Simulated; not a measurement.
Geometry relaxation, with input and output: TaNH7BrO4 (part 1 of 2)

- system: TaNH7BrO4
- method: RKS PBE/def2-SVP

The input holds or restrains some coordinates. It belongs to a series of runs on one base structure; here: pulled along the bonds that form and break, towards end A. Figures and captions count atoms from 1; the log counts them from 0 in places.

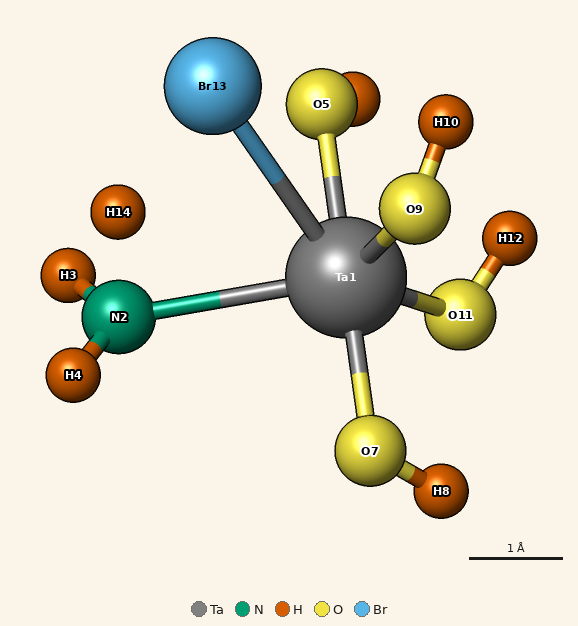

Figure 1. The starting structure (ball-and-stick view, seen at a tilt; atoms are numbered from 1 in the order of the input). Sticks mark near contacts.

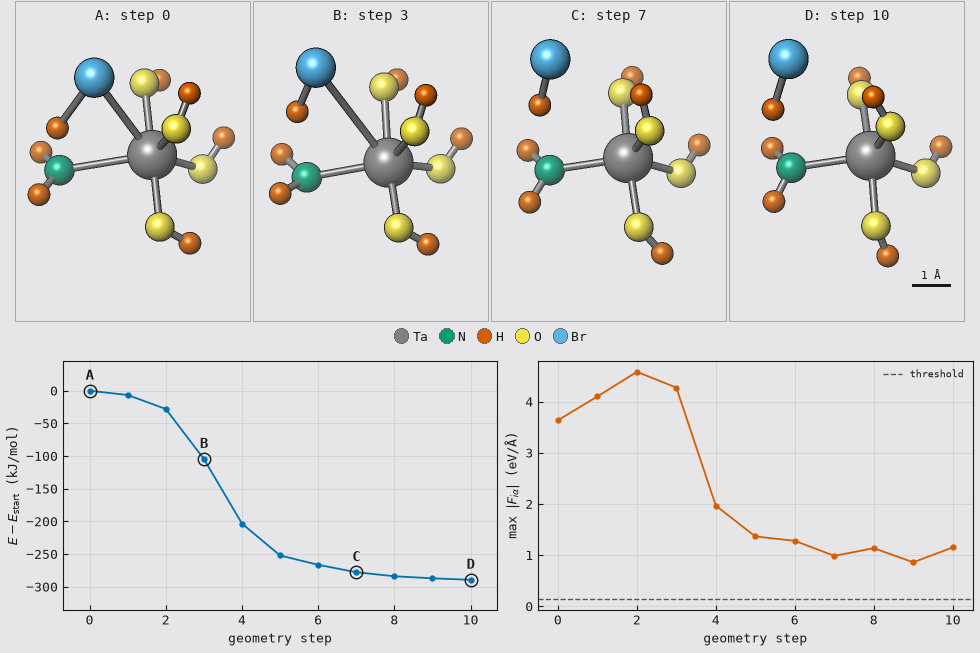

Figure 2. Frames of the restrained relaxation (ball-and-stick view, seen on its broad side) above the curves, on which the letters mark them (the first geometry is step 0 here and step 1 in the log).

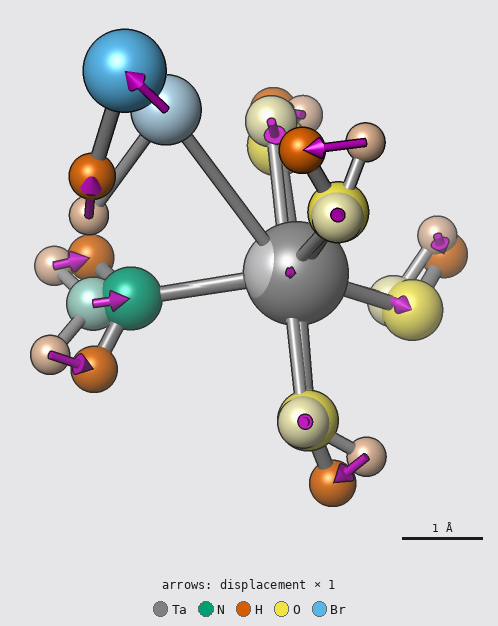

Figure 3. Start (faint) and end (solid) with the displacements as pink arrows, at true length (ball-and-stick view, seen on its broad side). The two geometries are laid on each other by the best rigid fit. The largest move after the best rigid fit is that of H14, 0.97 Å. Largest moves by element: H 0.97 Å, Br 0.82 Å, O 0.54 Å, N 0.49 Å, Ta 0.13 Å. Distances before and after: Ta1–Br13 2.950 → 3.866 Å, Br13–H14 1.947 → 1.516 Å, Ta1–N2 2.510 → 2.123 Å, Ta1–O9 2.020 → 1.907 Å. New bonds form: Br13–H14 (1.95 → 1.52 Å). Bonds break: Ta1–Br13 (2.95 → 3.87 Å). Among the angles that change: Ta1–O5–H6 109.5° → 149.8°, Ta1–O7–H8 109.5° → 132.9°, O5–Ta1–O7 180.0° → 162.3°. After 10 geometry steps the energy has fallen by 289.3 kJ/mol. The largest force component goes from 3.6 to 1.2 eV/Å. (Atoms are counted from 1 in the order of the input.)

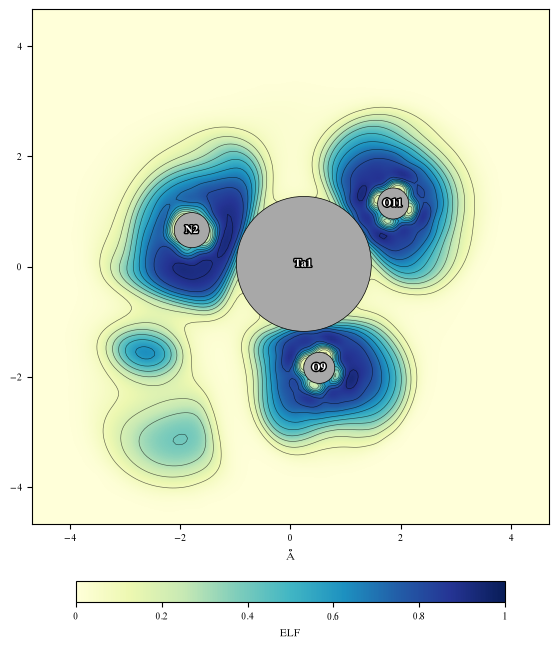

Figure 4. Electron localisation function on the plane of atoms N2, Ta1 and O9. Grey discs, where drawn, cover atomic cores. Ta–O (1.91 Å): the ELF peaks at about 0.85 in the valence shell of O, 0.5 Å from its nucleus, and drops to about 0.30 between the two atoms. Ta–N (2.12 Å): the ELF peaks at about 0.90 in the valence shell of N, 0.6 Å from its nucleus, and is about 0.30 at the midpoint. Ta–O (1.96 Å): the ELF peaks at about 0.90 in the valence shell of O, 0.5 Å from its nucleus, and drops to about 0.25 between the two atoms.

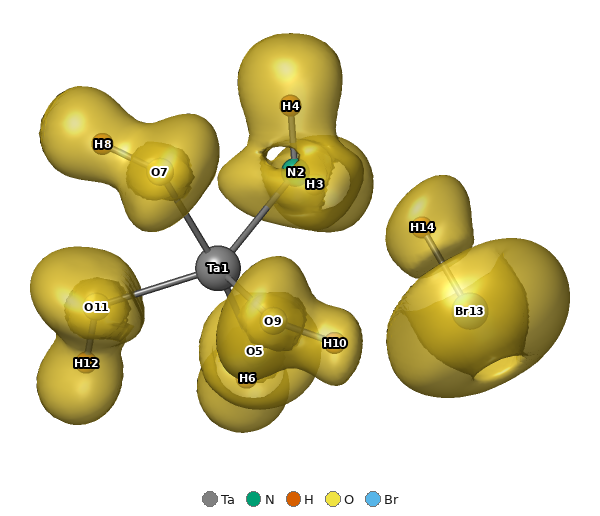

Figure 5. Isosurface of the electron localisation function at 0.75 (yellow), seen at a tilt. Only the valence region is drawn (cores and ρ < 0.01 e/Å³ removed). Ta–O (1.91 Å): the ELF peaks at about 0.85 in the valence shell of O, 0.5 Å from its nucleus, and drops to about 0.30 between the two atoms.

These pictures come from the run below.

**The input**
```yaml
crystal:
  periodic: [false, false, false]
  atoms:
    - { symbol: Ta, position_ang: [0.0, 0.0, 0.0] }
    - { symbol: "N", position_ang: [2.51, 0.0, 0.0] }
    - { symbol: H, position_ang: [3.04, -0.5118, 0.762] }
    - { symbol: H, position_ang: [3.04, 0.5118, -0.762] }
    - { symbol: O, position_ang: [0.0, 0.0, 2.02] }
    - { symbol: H, position_ang: [-0.2547, -0.9174, 2.3571] }
    - { symbol: O, position_ang: [0.0, 0.0, -2.02] }
    - { symbol: H, position_ang: [-0.6343, -0.71, -2.3571] }
    - { symbol: O, position_ang: [-1.01, 1.7493, 0.0] }
    - { symbol: H, position_ang: [-1.4859, 1.8638, 0.8834] }
    - { symbol: O, position_ang: [-1.01, -1.7493, 0.0] }
    - { symbol: H, position_ang: [-1.6563, -1.7655, 0.776] }
    - { symbol: Br, position_ang: [0.9302, 2.3057, 1.5878] }
    - { symbol: H, position_ang: [2.2528, 1.1291, 0.7775] }
basis:
  gaussian: { orbitals: def2-SVP }
hamiltonian:
  xc: pbe
relax:
  f_tol: 0.15
  max_steps: 25
  restrain:
    - { distance: [0, 12], at: 3.85, k: 30.0 }
    - { distance: [13, 1], at: 2.26, k: 30.0 }
    - { distance: [0, 1], at: 2.16, k: 30.0 }
    - { distance: [13, 12], at: 1.55, k: 30.0 }
output:
  orbitals: {}
```

Launched with:
```bash
dft run input.yaml --threads 4 --pin off --max-ram 5120MiB --backend cpu --events-out ev --progress --plain --runs-dir out
```

**Output**
```
The last accepted step is kept in [file] (removed where the run ends without a failure and the disk answers)
Engine: dft, aarch64-unknown-linux-gnu
Functional definition: PBE
  parameter kappa = 0.804
  parameter beta = 0.06672455060314922
  exchange = pbe_x(kappa = kappa, mu = beta*pi^2/3)
  correlation = pbe_c(beta = beta)
1799 factors; their error is unknown
mean field evaluation 1: about -81327.8112 eV, gradient 1.2e2 eV
mean field evaluation 2: about -80950.4465 eV, gradient 3.7e2 eV
mean field evaluation 4: about -81344.9504 eV, gradient 7.6e1 eV
mean field evaluation 8: about -81358.0497 eV, gradient 4.3e0 eV
mean field evaluation 16: about -81357.9756 eV, gradient 7.6e-2 eV
mean field -81357.97564151 eV, -2989.8504584088 hartree, gradient 3.4e-5 eV, S^2 0.000000; 0 other end points of the search recorded, 0 dependent functions left out
the calculation of the forces begins
reference -81357.97570863 eV, -2989.8504608754 hartree; 47, 47 occupied and 122, 122 virtual orbitals, 1799 factors
relax step   1: F+E_penalty+E_count = -81357.97564151 eV  Δ(F+E_penalty+E_count) = +0.000e0 eV  max|allowed force component| = 3.637e0 eV/Å  E_restraint = 27.57732534 eV  max|allowed force component, restraints' pulls added| = 2.650e1 eV/Å  Δτ_max = 0.0000 Å  (38 SCF iters, accepted)
  distance Ta 0 - Br 12 = 2.9500 Å
  distance H 13 - N 1 = 1.3948 Å
  distance Ta 0 - N 1 = 2.5100 Å
  distance H 13 - Br 12 = 1.9469 Å
these checks for a lower state are left out or cut short: starts, cluster_reference, orbital_swaps, neighbouring_geometries, increment
1799 factors; their error is unknown
mean field evaluation 32: about -81358.0432 eV, gradient 2.8e-4 eV
mean field -81358.04317474 eV, -2989.8529402092 hartree, gradient 2.2e-5 eV, S^2 0.000000; 0 other end points of the search recorded, 0 dependent functions left out
[... from here on the field's lines of each further geometry are left out, up to the last ...]
relax step   2: F+E_penalty+E_count = -81358.04317474 eV  Δ(F+E_penalty+E_count) = -6.753e-2 eV  max|allowed force component| = 4.101e0 eV/Å  E_restraint = 12.96973185 eV  max|allowed force component, restraints' pulls added| = 1.898e1 eV/Å  Δτ_max = 0.1943 Å  (47 SCF iters, accepted)
relax step   3: F+E_penalty+E_count = -81358.26422439 eV  Δ(F+E_penalty+E_count) = -2.210e-1 eV  max|allowed force component| = 4.582e0 eV/Å  E_restraint = 4.38169916 eV  max|allowed force component, restraints' pulls added| = 9.953e0 eV/Å  Δτ_max = 0.1901 Å  (45 SCF iters, accepted)
relax step   4: F+E_penalty+E_count = -81359.05758309 eV  Δ(F+E_penalty+E_count) = -7.934e-1 eV  max|allowed force component| = 4.274e0 eV/Å  E_restraint = 0.74156242 eV  max|allowed force component, restraints' pulls added| = 4.112e0 eV/Å  Δτ_max = 0.1949 Å  (38 SCF iters, accepted)
relax step   5: F+E_penalty+E_count = -81360.08247748 eV  Δ(F+E_penalty+E_count) = -1.025e0 eV  max|allowed force component| = 1.967e0 eV/Å  E_restraint = 0.06775103 eV  max|allowed force component, restraints' pulls added| = 1.322e0 eV/Å  Δτ_max = 0.1949 Å  (37 SCF iters, accepted)
relax step   6: F+E_penalty+E_count = -81360.58754173 eV  Δ(F+E_penalty+E_count) = -5.051e-1 eV  max|allowed force component| = 1.367e0 eV/Å  E_restraint = 0.04457888 eV  max|allowed force component, restraints' pulls added| = 1.181e0 eV/Å  Δτ_max = 0.1986 Å  (38 SCF iters, accepted)
relax step   7: F+E_penalty+E_count = -81360.73612841 eV  Δ(F+E_penalty+E_count) = -1.486e-1 eV  max|allowed force component| = 1.281e0 eV/Å  E_restraint = 0.05158334 eV  max|allowed force component, restraints' pulls added| = 8.878e-1 eV/Å  Δτ_max = 0.2000 Å  (37 SCF iters, accepted)
relax step   8: F+E_penalty+E_count = -81360.85316214 eV  Δ(F+E_penalty+E_count) = -1.170e-1 eV  max|allowed force component| = 9.878e-1 eV/Å  E_restraint = 0.05186392 eV  max|allowed force component, restraints' pulls added| = 7.718e-1 eV/Å  Δτ_max = 0.1948 Å  (38 SCF iters, accepted)
relax step   9: F+E_penalty+E_count = -81360.91726937 eV  Δ(F+E_penalty+E_count) = -6.411e-2 eV  max|allowed force component| = 1.137e0 eV/Å  E_restraint = 0.04383804 eV  max|allowed force component, restraints' pulls added| = 5.573e-1 eV/Å  Δτ_max = 0.1996 Å  (37 SCF iters, accepted)
relax step  10: F+E_penalty+E_count = -81360.94985383 eV  Δ(F+E_penalty+E_count) = -3.258e-2 eV  max|allowed force component| = 8.622e-1 eV/Å  E_restraint = 0.04488077 eV  max|allowed force component, restraints' pulls added| = 5.192e-1 eV/Å  Δτ_max = 0.1947 Å  (40 SCF iters, accepted)
the calculation of the forces begins
reference -81360.97401140 eV, -2989.9606464700 hartree; 47, 47 occupied and 122, 122 virtual orbitals, 1799 factors
relax step  11: F+E_penalty+E_count = -81360.97394425 eV  Δ(F+E_penalty+E_count) = -2.409e-2 eV  max|allowed force component| = 1.153e0 eV/Å  E_restraint = 0.04552347 eV  max|allowed force component, restraints' pulls added| = 1.470e-1 eV/Å  Δτ_max = 0.2000 Å  (40 SCF iters, accepted)
  distance Ta 0 - Br 12 = 3.8663 Å
  distance H 13 - N 1 = 2.2439 Å
  distance Ta 0 - N 1 = 2.1233 Å
  distance H 13 - Br 12 = 1.5159 Å
1799 factors; their error is unknown
mean field evaluation 128: about -81360.9739 eV, gradient 2.7e-3 eV
mean field -81360.97394425 eV, -2989.9606440023 hartree, gradient 1.1e-5 eV, S^2 0.000000; 1 other end points of the search recorded, 0 dependent functions left out
the calculation of the forces begins
reference -81360.97401140 eV, -2989.9606464700 hartree; 47, 47 occupied and 122, 122 virtual orbitals, 1799 factors
Total energy: -81360.97401140 eV, -2989.9606464700 hartree
Atom 0 at    -0.101215    -0.078791    -0.012404 Å, force     0.980810    -0.218260    -0.201095 eV/Å
Atom 1 at     2.019607     0.023154    -0.025370 Å, force    -1.152798     0.233124     0.356675 eV/Å
Atom 2 at     2.546110    -0.409283     0.742631 Å, force     0.074324     0.090758    -0.054557 eV/Å
Atom 3 at     2.579087     0.033342    -0.883960 Å, force    -0.028498    -0.045920    -0.028886 eV/Å
Atom 4 at     0.037447    -0.525630     1.862885 Å, force     0.064013    -0.016415    -0.013476 eV/Å
Atom 5 at     0.156647    -1.189926     2.560126 Å, force     0.001441     0.080876    -0.096125 eV/Å
Atom 6 at    -0.030350    -0.184052    -1.933200 Å, force     0.010018     0.051295     0.000918 eV/Å
Atom 7 at    -0.138421    -0.920350    -2.560261 Å, force     0.031495     0.062659     0.087703 eV/Å
Atom 8 at    -0.993464     1.600822     0.130436 Å, force    -0.077326    -0.068558    -0.085784 eV/Å
Atom 9 at    -0.732468     2.282573     0.786128 Å, force     0.070267    -0.001489     0.045667 eV/Å
Atom 10 at    -1.263929    -1.642647    -0.199834 Å, force    -0.147001    -0.123470    -0.032763 eV/Å
Atom 11 at    -1.680822    -2.026654     0.593253 Å, force     0.080368     0.059445    -0.006032 eV/Å
Atom 12 at     1.312108     2.910114     1.991923 Å, force     0.629439    -0.187510    -0.451819 eV/Å
Atom 13 at     2.011463     2.033028     0.972345 Å, force    -0.536552     0.083464     0.479574 eV/Å
Dipole moment:     0.321799    -0.626300     0.258317 e Å
```

The PBE/def2-SVP relaxation behind this (14 atoms in its input) needed 41 s (wall time) on 4 threads of Arm Neoverse V1, with a peak memory of 0.22 GiB. The host was shared with other jobs. The program was a development build.
